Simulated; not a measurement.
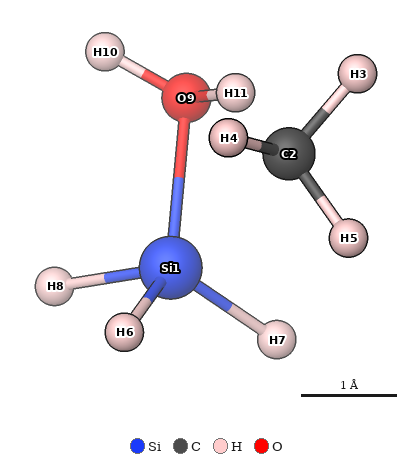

Fig. 1: The structure as given in the input (ball-and-stick view, seen at a tilt; atoms are numbered from 1 in the order of the input).

**Molecular dynamics of CH$_{8}$OSi (part 1 of 3)**

System: CH$_{8}$OSi.
Method: RKS BLYP/6-31G*.

It belongs to a series of runs on one base structure; here: dynamics from the highest image of the converged band. Figures and captions count atoms from 1; the log counts them from 0 in places.

### Input
```yaml
crystal:
  periodic: [false, false, false]
  atoms:
    - { symbol: Si, position_ang: [-0.269349, 0.020116, -0.055327] }
    - { symbol: C, position_ang: [-0.023286, 0.215665, 2.210311] }
    - { symbol: H, position_ang: [-0.617208, 0.661376, 3.03711] }
    - { symbol: H, position_ang: [0.388612, -0.740106, 2.569705] }
    - { symbol: H, position_ang: [0.811066, 0.919059, 2.05763] }
    - { symbol: H, position_ang: [1.027356, -0.734409, 0.068541] }
    - { symbol: H, position_ang: [-0.036919, 1.447762, -0.40763] }
    - { symbol: H, position_ang: [-0.826934, -0.66014, -1.290324] }
    - { symbol: O, position_ang: [-2.087041, 0.018247, 0.667279] }
    - { symbol: H, position_ang: [-2.54553, -0.847122, 0.554028] }
    - { symbol: H, position_ang: [-1.385271, 0.05155, 1.580979] }
basis:
  gaussian: { orbitals: "6-31G*" }
hamiltonian:
  xc: blyp
md:
  timestep: 0.5
  n_steps: 200
  ensemble: nve
  temperature: 100.0
  initial_velocities: maxwell_boltzmann
  seed: 6966
```

Machine: 1 thread of Arm Neoverse V2, 24 GiB of memory available, shared host.

Launched with:
```bash
dft run input.yaml --threads 1 --pin off --max-ram 2048MiB --backend cpu --events-out ev --progress --plain --runs-dir out
```

### What the program printed
```
Engine: dft, aarch64-unknown-linux-gnu
Functional definition: BLYP
  parameter beta = 0.0042
  parameter a = 0.04918
  parameter b = 0.132
  parameter c = 0.2533
  parameter d = 0.349
  exchange = b88_x(beta = beta)
  correlation = lyp_c(a = a, b = b, c = c, d = d)
876 factors; their error is unknown
mean field evaluation 1: about -11078.4670 eV, gradient 6.6e1 eV
mean field evaluation 2: about -11058.1952 eV, gradient 1.1e2 eV
mean field evaluation 4: about -11087.3804 eV, gradient 1.1e1 eV
mean field evaluation 8: about -11087.5909 eV, gradient 1.8e-1 eV
mean field evaluation 16: about -11087.5909 eV, gradient 1.2e-5 eV
mean field -11087.59093666 eV, -407.4614514832 hartree, gradient 1.2e-5 eV, S^2 0.000000; 0 other end points of the search recorded, 0 dependent functions left out
the calculation of the forces begins
reference -11087.59122821 eV, -407.4614621973 hartree; 18, 18 occupied and 47, 47 virtual orbitals, 876 factors
md step     0: t =     0.00 fs  T =   100.0 K  F+E_penalty+E_count = -11087.59093666 eV  E_kin = 0.116334 eV  conserved = -11087.47460266 eV  (25 SCF iters)
these checks for a lower state are left out or cut short: starts, cluster_reference, orbital_swaps, neighbouring_geometries, increment
876 factors; their error is unknown
mean field -11087.59001788 eV, -407.4614177188 hartree, gradient 1.9e-5 eV, S^2 0.000000; 0 other end points of the search recorded, 0 dependent functions left out
the calculation of the forces begins
reference -11087.59030929 eV, -407.4614284276 hartree; 18, 18 occupied and 47, 47 virtual orbitals, 876 factors
md step     1: t =     0.50 fs  T =    99.2 K  F+E_penalty+E_count = -11087.59001788 eV  E_kin = 0.115427 eV  conserved = -11087.47459129 eV  (29 SCF iters)
[... from here on the SCF iterations and repeated set-up lines of each step are left out, up to the last step ...]
md step     2: t =     1.00 fs  T =    97.1 K  F+E_penalty+E_count = -11087.58751250 eV  E_kin = 0.112943 eV  conserved = -11087.47456992 eV  (29 SCF iters)
md step     3: t =     1.50 fs  T =    93.9 K  F+E_penalty+E_count = -11087.58374053 eV  E_kin = 0.109197 eV  conserved = -11087.47454329 eV  (29 SCF iters)
md step     4: t =     2.00 fs  T =    89.9 K  F+E_penalty+E_count = -11087.57910838 eV  E_kin = 0.104591 eV  conserved = -11087.47451700 eV  (29 SCF iters)
md step     5: t =     2.50 fs  T =    85.6 K  F+E_penalty+E_count = -11087.57402395 eV  E_kin = 0.099528 eV  conserved = -11087.47449545 eV  (29 SCF iters)
md step     6: t =     3.00 fs  T =    81.1 K  F+E_penalty+E_count = -11087.56882753 eV  E_kin = 0.094347 eV  conserved = -11087.47448086 eV  (30 SCF iters)
md step     7: t =     3.50 fs  T =    76.7 K  F+E_penalty+E_count = -11087.56375625 eV  E_kin = 0.089283 eV  conserved = -11087.47447279 eV  (29 SCF iters)
md step     8: t =     4.00 fs  T =    72.6 K  F+E_penalty+E_count = -11087.55894879 eV  E_kin = 0.084480 eV  conserved = -11087.47446887 eV  (29 SCF iters)
md step     9: t =     4.50 fs  T =    68.8 K  F+E_penalty+E_count = -11087.55448100 eV  E_kin = 0.080015 eV  conserved = -11087.47446577 eV  (28 SCF iters)
md step    10: t =     5.00 fs  T =    65.3 K  F+E_penalty+E_count = -11087.55041515 eV  E_kin = 0.075954 eV  conserved = -11087.47446075 eV  (29 SCF iters)
md step    11: t =     5.50 fs  T =    62.2 K  F+E_penalty+E_count = -11087.54684311 eV  E_kin = 0.072391 eV  conserved = -11087.47445207 eV  (29 SCF iters)
md step    12: t =     6.00 fs  T =    59.7 K  F+E_penalty+E_count = -11087.54391226 eV  E_kin = 0.069473 eV  conserved = -11087.47443950 eV  (30 SCF iters)
md step    13: t =     6.50 fs  T =    57.9 K  F+E_penalty+E_count = -11087.54183023 eV  E_kin = 0.067406 eV  conserved = -11087.47442374 eV  (29 SCF iters)
md step    14: t =     7.00 fs  T =    57.1 K  F+E_penalty+E_count = -11087.54085419 eV  E_kin = 0.066449 eV  conserved = -11087.47440557 eV  (29 SCF iters)
md step    15: t =     7.50 fs  T =    57.5 K  F+E_penalty+E_count = -11087.54127560 eV  E_kin = 0.066890 eV  conserved = -11087.47438606 eV  (29 SCF iters)
md step    16: t =     8.00 fs  T =    59.3 K  F+E_penalty+E_count = -11087.54340781 eV  E_kin = 0.069043 eV  conserved = -11087.47436497 eV  (30 SCF iters)
md step    17: t =     8.50 fs  T =    63.0 K  F+E_penalty+E_count = -11087.54758860 eV  E_kin = 0.073247 eV  conserved = -11087.47434113 eV  (27 SCF iters)
md step    18: t =     9.00 fs  T =    68.7 K  F+E_penalty+E_count = -11087.55420012 eV  E_kin = 0.079888 eV  conserved = -11087.47431216 eV  (30 SCF iters)
md step    19: t =     9.50 fs  T =    76.9 K  F+E_penalty+E_count = -11087.56370873 eV  E_kin = 0.089434 eV  conserved = -11087.47427471 eV  (29 SCF iters)
md step    20: t =    10.00 fs  T =    88.1 K  F+E_penalty+E_count = -11087.57671995 eV  E_kin = 0.102495 eV  conserved = -11087.47422540 eV  (30 SCF iters)
md step    21: t =    10.50 fs  T =   103.0 K  F+E_penalty+E_count = -11087.59403662 eV  E_kin = 0.119874 eV  conserved = -11087.47416257 eV  (29 SCF iters)
md step    22: t =    11.00 fs  T =   122.6 K  F+E_penalty+E_count = -11087.61669567 eV  E_kin = 0.142608 eV  conserved = -11087.47408796 eV  (29 SCF iters)
md step    23: t =    11.50 fs  T =   147.8 K  F+E_penalty+E_count = -11087.64594724 eV  E_kin = 0.171935 eV  conserved = -11087.47401260 eV  (29 SCF iters)
md step    24: t =    12.00 fs  T =   179.8 K  F+E_penalty+E_count = -11087.68310914 eV  E_kin = 0.209148 eV  conserved = -11087.47396125 eV  (30 SCF iters)
md step    25: t =    12.50 fs  T =   219.4 K  F+E_penalty+E_count = -11087.72921904 eV  E_kin = 0.255238 eV  conserved = -11087.47398055 eV  (30 SCF iters)
md step    26: t =    13.00 fs  T =   266.7 K  F+E_penalty+E_count = -11087.78438365 eV  E_kin = 0.310240 eV  conserved = -11087.47414345 eV  (30 SCF iters)
md step    27: t =    13.50 fs  T =   320.0 K  F+E_penalty+E_count = -11087.84676498 eV  E_kin = 0.372219 eV  conserved = -11087.47454607 eV  (30 SCF iters)
md step    28: t =    14.00 fs  T =   374.8 K  F+E_penalty+E_count = -11087.91129353 eV  E_kin = 0.436018 eV  conserved = -11087.47527574 eV  (29 SCF iters)
md step    29: t =    14.50 fs  T =   423.2 K  F+E_penalty+E_count = -11087.96862565 eV  E_kin = 0.492301 eV  conserved = -11087.47632451 eV  (28 SCF iters)
md step    30: t =    15.00 fs  T =   454.0 K  F+E_penalty+E_count = -11088.00564426 eV  E_kin = 0.528203 eV  conserved = -11087.47744123 eV  (28 SCF iters)
md step    31: t =    15.50 fs  T =   457.0 K  F+E_penalty+E_count = -11088.00960802 eV  E_kin = 0.531607 eV  conserved = -11087.47800064 eV  (29 SCF iters)
md step    32: t =    16.00 fs  T =   430.0 K  F+E_penalty+E_count = -11087.97741447 eV  E_kin = 0.500227 eV  conserved = -11087.47718744 eV  (29 SCF iters)
md step    33: t =    16.50 fs  T =   388.3 K  F+E_penalty+E_count = -11087.92658221 eV  E_kin = 0.451782 eV  conserved = -11087.47480002 eV  (29 SCF iters)
md step    34: t =    17.00 fs  T =   364.5 K  F+E_penalty+E_count = -11087.89618623 eV  E_kin = 0.424008 eV  conserved = -11087.47217794 eV  (28 SCF iters)
md step    35: t =    17.50 fs  T =   390.8 K  F+E_penalty+E_count = -11087.92613430 eV  E_kin = 0.454590 eV  conserved = -11087.47154450 eV  (28 SCF iters)
md step    36: t =    18.00 fs  T =   474.7 K  F+E_penalty+E_count = -11088.02576106 eV  E_kin = 0.552193 eV  conserved = -11087.47356826 eV  (27 SCF iters)
md step    37: t =    18.50 fs  T =   591.6 K  F+E_penalty+E_count = -11088.16472525 eV  E_kin = 0.688222 eV  conserved = -11087.47650303 eV  (28 SCF iters)
md step    38: t =    19.00 fs  T =   704.1 K  F+E_penalty+E_count = -11088.29741892 eV  E_kin = 0.819109 eV  conserved = -11087.47831016 eV  (28 SCF iters)
md step    39: t =    19.50 fs  T =   786.1 K  F+E_penalty+E_count = -11088.39289443 eV  E_kin = 0.914447 eV  conserved = -11087.47844732 eV  (27 SCF iters)
md step    40: t =    20.00 fs  T =   831.4 K  F+E_penalty+E_count = -11088.44477629 eV  E_kin = 0.967253 eV  conserved = -11087.47752366 eV  (28 SCF iters)
md step    41: t =    20.50 fs  T =   848.9 K  F+E_penalty+E_count = -11088.46383222 eV  E_kin = 0.987534 eV  conserved = -11087.47629824 eV  (28 SCF iters)
md step    42: t =    21.00 fs  T =   852.5 K  F+E_penalty+E_count = -11088.46697573 eV  E_kin = 0.991766 eV  conserved = -11087.47520969 eV  (28 SCF iters)
md step    43: t =    21.50 fs  T =   856.0 K  F+E_penalty+E_count = -11088.47023082 eV  E_kin = 0.995835 eV  conserved = -11087.47439608 eV  (29 SCF iters)
md step    44: t =    22.00 fs  T =   870.1 K  F+E_penalty+E_count = -11088.48607788 eV  E_kin = 1.012232 eV  conserved = -11087.47384610 eV  (29 SCF iters)
md step    45: t =    22.50 fs  T =   902.3 K  F+E_penalty+E_count = -11088.52320054 eV  E_kin = 1.049686 eV  conserved = -11087.47351456 eV  (30 SCF iters)
md step    46: t =    23.00 fs  T =   957.2 K  F+E_penalty+E_count = -11088.58692704 eV  E_kin = 1.113549 eV  conserved = -11087.47337806 eV  (29 SCF iters)
md step    47: t =    23.50 fs  T =  1036.7 K  F+E_penalty+E_count = -11088.67946814 eV  E_kin = 1.206015 eV  conserved = -11087.47345338 eV  (30 SCF iters)
md step    48: t =    24.00 fs  T =  1139.7 K  F+E_penalty+E_count = -11088.79963518 eV  E_kin = 1.325839 eV  conserved = -11087.47379600 eV  (29 SCF iters)
md step    49: t =    24.50 fs  T =  1261.5 K  F+E_penalty+E_count = -11088.94205608 eV  E_kin = 1.467574 eV  conserved = -11087.47448186 eV  (27 SCF iters)
md step    50: t =    25.00 fs  T =  1393.1 K  F+E_penalty+E_count = -11089.09617657 eV  E_kin = 1.620611 eV  conserved = -11087.47556604 eV  (27 SCF iters)
md step    51: t =    25.50 fs  T =  1520.4 K  F+E_penalty+E_count = -11089.24571892 eV  E_kin = 1.768717 eV  conserved = -11087.47700150 eV  (27 SCF iters)
md step    52: t =    26.00 fs  T =  1625.8 K  F+E_penalty+E_count = -11089.36987354 eV  E_kin = 1.891366 eV  conserved = -11087.47850731 eV  (27 SCF iters)
md step    53: t =    26.50 fs  T =  1692.3 K  F+E_penalty+E_count = -11089.44814707 eV  E_kin = 1.968714 eV  conserved = -11087.47943346 eV  (27 SCF iters)
md step    54: t =    27.00 fs  T =  1711.9 K  F+E_penalty+E_count = -11089.47043680 eV  E_kin = 1.991557 eV  conserved = -11087.47887934 eV  (27 SCF iters)
md step    55: t =    27.50 fs  T =  1696.2 K  F+E_penalty+E_count = -11089.44974338 eV  E_kin = 1.973310 eV  conserved = -11087.47643290 eV  (27 SCF iters)
md step    56: t =    28.00 fs  T =  1678.8 K  F+E_penalty+E_count = -11089.42625152 eV  E_kin = 1.952991 eV  conserved = -11087.47326097 eV  (27 SCF iters)
md step    57: t =    28.50 fs  T =  1699.1 K  F+E_penalty+E_count = -11089.44849908 eV  E_kin = 1.976655 eV  conserved = -11087.47184420 eV  (28 SCF iters)
md step    58: t =    29.00 fs  T =  1774.4 K  F+E_penalty+E_count = -11089.53769595 eV  E_kin = 2.064242 eV  conserved = -11087.47345384 eV  (28 SCF iters)
md step    59: t =    29.50 fs  T =  1885.5 K  F+E_penalty+E_count = -11089.67001989 eV  E_kin = 2.193445 eV  conserved = -11087.47657538 eV  (28 SCF iters)
md step    60: t =    30.00 fs  T =  1993.2 K  F+E_penalty+E_count = -11089.79758323 eV  E_kin = 2.318748 eV  conserved = -11087.47883559 eV  (28 SCF iters)
md step    61: t =    30.50 fs  T =  2066.1 K  F+E_penalty+E_count = -11089.88283767 eV  E_kin = 2.403525 eV  conserved = -11087.47931244 eV  (27 SCF iters)
md step    62: t =    31.00 fs  T =  2093.6 K  F+E_penalty+E_count = -11089.91408329 eV  E_kin = 2.435574 eV  conserved = -11087.47850938 eV  (27 SCF iters)
md step    63: t =    31.50 fs  T =  2082.5 K  F+E_penalty+E_count = -11089.89996350 eV  E_kin = 2.422708 eV  conserved = -11087.47725590 eV  (28 SCF iters)
md step    64: t =    32.00 fs  T =  2047.2 K  F+E_penalty+E_count = -11089.85763355 eV  E_kin = 2.381551 eV  conserved = -11087.47608236 eV  (28 SCF iters)
md step    65: t =    32.50 fs  T =  2002.2 K  F+E_penalty+E_count = -11089.80437278 eV  E_kin = 2.329194 eV  conserved = -11087.47517846 eV  (28 SCF iters)
md step    66: t =    33.00 fs  T =  1959.5 K  F+E_penalty+E_count = -11089.75409444 eV  E_kin = 2.279547 eV  conserved = -11087.47454792 eV  (29 SCF iters)
md step    67: t =    33.50 fs  T =  1927.8 K  F+E_penalty+E_count = -11089.71679818 eV  E_kin = 2.242654 eV  conserved = -11087.47414384 eV  (29 SCF iters)
md step    68: t =    34.00 fs  T =  1912.6 K  F+E_penalty+E_count = -11089.69899163 eV  E_kin = 2.225054 eV  conserved = -11087.47393774 eV  (28 SCF iters)
md step    69: t =    34.50 fs  T =  1916.9 K  F+E_penalty+E_count = -11089.70398475 eV  E_kin = 2.230043 eV  conserved = -11087.47394128 eV  (28 SCF iters)
md step    70: t =    35.00 fs  T =  1940.5 K  F+E_penalty+E_count = -11089.73167567 eV  E_kin = 2.257473 eV  conserved = -11087.47420282 eV  (29 SCF iters)
md step    71: t =    35.50 fs  T =  1979.7 K  F+E_penalty+E_count = -11089.77787408 eV  E_kin = 2.303088 eV  conserved = -11087.47478570 eV  (28 SCF iters)
md step    72: t =    36.00 fs  T =  2026.7 K  F+E_penalty+E_count = -11089.83350908 eV  E_kin = 2.357785 eV  conserved = -11087.47572368 eV  (28 SCF iters)
md step    73: t =    36.50 fs  T =  2069.5 K  F+E_penalty+E_count = -11089.88443407 eV  E_kin = 2.407493 eV  conserved = -11087.47694130 eV  (27 SCF iters)
md step    74: t =    37.00 fs  T =  2093.1 K  F+E_penalty+E_count = -11089.91307594 eV  E_kin = 2.434947 eV  conserved = -11087.47812892 eV  (27 SCF iters)
md step    75: t =    37.50 fs  T =  2084.5 K  F+E_penalty+E_count = -11089.90367074 eV  E_kin = 2.425021 eV  conserved = -11087.47864971 eV  (27 SCF iters)
md step    76: t =    38.00 fs  T =  2040.9 K  F+E_penalty+E_count = -11089.85199320 eV  E_kin = 2.374261 eV  conserved = -11087.47773243 eV  (25 SCF iters)
md step    77: t =    38.50 fs  T =  1977.7 K  F+E_penalty+E_count = -11089.77593231 eV  E_kin = 2.300696 eV  conserved = -11087.47523615 eV  (27 SCF iters)
md step    78: t =    39.00 fs  T =  1928.2 K  F+E_penalty+E_count = -11089.71566433 eV  E_kin = 2.243172 eV  conserved = -11087.47249275 eV  (28 SCF iters)
md step    79: t =    39.50 fs  T =  1926.5 K  F+E_penalty+E_count = -11089.71289008 eV  E_kin = 2.241223 eV  conserved = -11087.47166738 eV  (28 SCF iters)
md step    80: t =    40.00 fs  T =  1982.6 K  F+E_penalty+E_count = -11089.77987873 eV  E_kin = 2.306409 eV  conserved = -11087.47346998 eV  (27 SCF iters)
md step    81: t =    40.50 fs  T =  2074.4 K  F+E_penalty+E_count = -11089.88956653 eV  E_kin = 2.413276 eV  conserved = -11087.47629015 eV  (27 SCF iters)
md step    82: t =    41.00 fs  T =  2166.1 K  F+E_penalty+E_count = -11089.99806098 eV  E_kin = 2.519913 eV  conserved = -11087.47814797 eV  (27 SCF iters)
md step    83: t =    41.50 fs  T =  2230.9 K  F+E_penalty+E_count = -11090.07370646 eV  E_kin = 2.595262 eV  conserved = -11087.47844429 eV  (27 SCF iters)
md step    84: t =    42.00 fs  T =  2260.7 K  F+E_penalty+E_count = -11090.10771957 eV  E_kin = 2.630004 eV  conserved = -11087.47771561 eV  (27 SCF iters)
md step    85: t =    42.50 fs  T =  2261.7 K  F+E_penalty+E_count = -11090.10782278 eV  E_kin = 2.631143 eV  conserved = -11087.47667994 eV  (27 SCF iters)
md step    86: t =    43.00 fs  T =  2245.4 K  F+E_penalty+E_count = -11090.08790231 eV  E_kin = 2.612146 eV  conserved = -11087.47575619 eV  (27 SCF iters)
md step    87: t =    43.50 fs  T =  2223.1 K  F+E_penalty+E_count = -11090.06131149 eV  E_kin = 2.586242 eV  conserved = -11087.47506915 eV  (27 SCF iters)
md step    88: t =    44.00 fs  T =  2203.9 K  F+E_penalty+E_count = -11090.03844112 eV  E_kin = 2.563843 eV  conserved = -11087.47459844 eV  (29 SCF iters)
md step    89: t =    44.50 fs  T =  2194.0 K  F+E_penalty+E_count = -11090.02661384 eV  E_kin = 2.552318 eV  conserved = -11087.47429562 eV  (29 SCF iters)
```

Run time: the BLYP/6-31G* dynamics run behind this (11 atoms in its input) took 5.4 min on one thread of Arm Neoverse V2. The machine was shared with other jobs. The program was a development build.
